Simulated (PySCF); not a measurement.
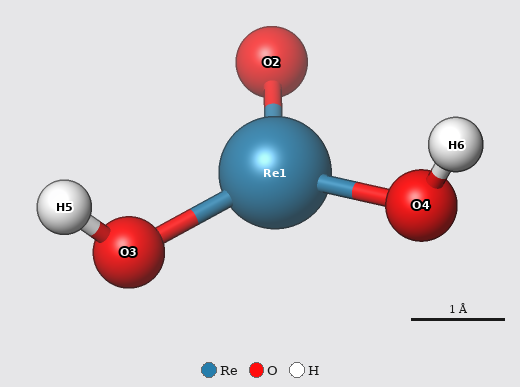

The structure as given in the input (ball-and-stick view, seen at a tilt; atoms are numbered from 1 in the order of the input). Sticks mark near contacts. Bond lengths as drawn: H–O 0.98 Å and O–Re 1.69 to 1.88 Å.

## ReH2O3: single-point calculation

- system: ReH2O3, multiplicity 2
- method: UKS-based PBE, Re def2-SVP with ECP60, O def2-SVP, H def2-SVP; non-relativistic Hamiltonian with a scalar-relativistic core potential; density fitting (PySCF 2.14.0)

## Input file
```python
from pyscf import gto, scf, dft
mol = gto.M(atom='''
Re     0.021490    -0.024360     0.000000
O     -0.000000    -1.711590    -0.000000
O     -0.069910     0.939220     1.610220
O     -0.069910     0.939220    -1.610220
H     -0.883480     0.935300     2.154610
H     -0.883480     0.935300    -2.154610''',
    basis={'Re': 'def2-SVP', 'O': 'def2-SVP', 'H': 'def2-SVP'},
    ecp={'Re': 'def2-SVP'},
    charge=0, spin=1)
mf = dft.UKS(mol, xc='PBE')
mf.grids.atom_grid = (50, 194)
aux = {'Re': 'def2-universal-JKFIT', 'O': 'def2-universal-JKFIT', 'H': 'def2-universal-JKFIT'}
mf = mf.density_fit(auxbasis=aux)
mf.conv_tol = 1e-08
mf.diis_space = 10
mf.max_cycle = 60
mf.init_guess = 'minao'
mf.verbose = 4
mf.kernel()
```

The script is an equivalent of the set-up of the self-consistent field. The run itself was carried out by a driver, which started from the orbitals of the step before it where there was one and computed the further properties.

Machine: 2 threads of Arm Neoverse N1, 60 GiB of memory available, shared host.

Launched with:
```bash
OMP_NUM_THREADS=2 python axn.py task.json out
```

## The program's output
```
init E= -292.851890503947
  alpha nocc = 21  HOMO = -0.434781764758752  LUMO = -0.403493704117476
  beta  nocc = 20  HOMO = -0.448460124768077  LUMO = -0.434781764758754
cycle= 1 E= -304.430626744223  delta_E= -11.6  |g|= 1.07  |ddm|= 5.56
  alpha nocc = 21  HOMO = -0.0750678344260685  LUMO = -0.016370036073633
  beta  nocc = 20  HOMO = -0.101521013904248  LUMO = -0.0663289877770161
  HOMO = -0.0750678344261  LUMO = -0.066328987777  gap/eV = 0.23780
cycle= 2 E= -299.420417676959  delta_E= 5.01  |g|= 3.31  |ddm|= 2.96
  alpha nocc = 21  HOMO = -0.0717090252370838  LUMO = -0.0295060244098237
  beta  nocc = 20  HOMO = -0.0999570708313371  LUMO = -0.0303046761449705
  HOMO = -0.0717090252371  LUMO = -0.030304676145  gap/eV = 1.12667
cycle= 3 E= -304.431444314794  delta_E= -5.01  |g|= 0.967  |ddm|= 2.98
  alpha nocc = 21  HOMO = -0.181354935587158  LUMO = -0.110160651350121
  beta  nocc = 20  HOMO = -0.179590672471061  LUMO = -0.136364060790271
  HOMO = -0.179590672471  LUMO = -0.13636406079  gap/eV = 1.17626
cycle= 4 E= -304.843806249618  delta_E= -0.412  |g|= 0.285  |ddm|= 1.12
  alpha nocc = 21  HOMO = -0.216398583477323  LUMO = -0.159294095105333
  beta  nocc = 20  HOMO = -0.216170567622523  LUMO = -0.170198796530565
  HOMO = -0.216170567623  LUMO = -0.170198796531  gap/eV = 1.25096
cycle= 5 E= -304.827542613543  delta_E= 0.0163  |g|= 0.323  |ddm|= 0.479
  alpha nocc = 21  HOMO = -0.190291222032214  LUMO = -0.121571006419281
  beta  nocc = 20  HOMO = -0.186883733128692  LUMO = -0.140988148752307
  HOMO = -0.186883733129  LUMO = -0.140988148752  gap/eV = 1.24888
cycle= 6 E= -304.875532494506  delta_E= -0.048  |g|= 0.0469  |ddm|= 0.312
  alpha nocc = 21  HOMO = -0.189508226634008  LUMO = -0.121288447118424
  beta  nocc = 20  HOMO = -0.186158928025595  LUMO = -0.139707518682576
  HOMO = -0.186158928026  LUMO = -0.139707518683  gap/eV = 1.26401
cycle= 7 E= -304.876242062647  delta_E= -0.00071  |g|= 0.0244  |ddm|= 0.0331
  alpha nocc = 21  HOMO = -0.188967501102338  LUMO = -0.121143680236666
  beta  nocc = 20  HOMO = -0.185555489266715  LUMO = -0.138828899351182
  HOMO = -0.185555489267  LUMO = -0.138828899351  gap/eV = 1.27150
cycle= 8 E= -304.876455316455  delta_E= -0.000213  |g|= 0.00855  |ddm|= 0.0167
  alpha nocc = 21  HOMO = -0.188807651058385  LUMO = -0.121017578664004
  beta  nocc = 20  HOMO = -0.185255257354129  LUMO = -0.138541531732947
  HOMO = -0.185255257354  LUMO = -0.138541531733  gap/eV = 1.27115
cycle= 9 E= -304.876481047239  delta_E= -2.57e-05  |g|= 0.00278  |ddm|= 0.00611
  alpha nocc = 21  HOMO = -0.188835343937433  LUMO = -0.120994295578189
  beta  nocc = 20  HOMO = -0.185243233737282  LUMO = -0.138524182465034
  HOMO = -0.185243233737  LUMO = -0.138524182465  gap/eV = 1.27129
cycle= 10 E= -304.876483865915  delta_E= -2.82e-06  |g|= 0.000916  |ddm|= 0.00222
  alpha nocc = 21  HOMO = -0.188815992611453  LUMO = -0.120997946437395
  beta  nocc = 20  HOMO = -0.185231595857754  LUMO = -0.138490406241321
  HOMO = -0.185231595858  LUMO = -0.138490406241  gap/eV = 1.27189
cycle= 11 E= -304.876484275516  delta_E= -4.1e-07  |g|= 6.01e-05  |ddm|= 0.00113
  alpha nocc = 21  HOMO = -0.188816503156833  LUMO = -0.120998211496191
  beta  nocc = 20  HOMO = -0.185230030719318  LUMO = -0.138488014930504
  HOMO = -0.185230030719  LUMO = -0.138488014931  gap/eV = 1.27192
cycle= 12 E= -304.876484292943  delta_E= -1.74e-08  |g|= 3.36e-05  |ddm|= 0.000547
  alpha nocc = 21  HOMO = -0.188817434930163  LUMO = -0.120994397344142
  beta  nocc = 20  HOMO = -0.185229684455912  LUMO = -0.138485271151407
  HOMO = -0.185229684456  LUMO = -0.138485271151  gap/eV = 1.27198
cycle= 13 E= -304.876484302935  delta_E= -9.99e-09  |g|= 9.32e-06  |ddm|= 0.000692
  alpha nocc = 21  HOMO = -0.188819143315138  LUMO = -0.12099555166986
  beta  nocc = 20  HOMO = -0.185231595347588  LUMO = -0.13848661511588
  HOMO = -0.185231595348  LUMO = -0.138486615116  gap/eV = 1.27200
```

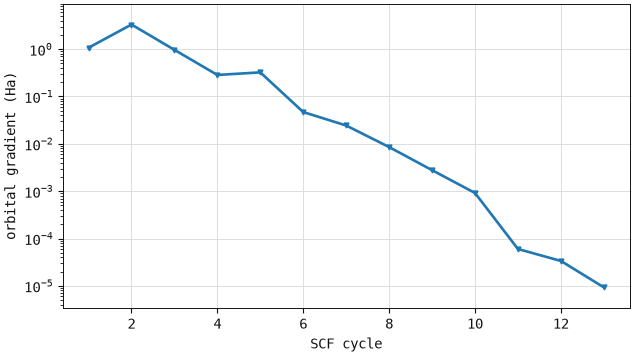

Convergence of the self-consistent field: orbital gradient against the SCF cycle. The residual comes down, with one marked jump up, by a factor of about 3, at step 2.

```
Extra cycle  E= -304.876484303196  delta_E= -2.6e-10  |g|= 1.36e-05  |ddm|= 8.38e-05
converged SCF energy = -304.876484303196  <S^2> = 0.75596825  2S+1 = 2.0059594
```

## Results in brief

```tsv
quantity	value
outcome	converged
SCF energy	−304.876484 hartree
wall time	32 s (CPU time 57 s)
peak memory	0.53 GiB
```
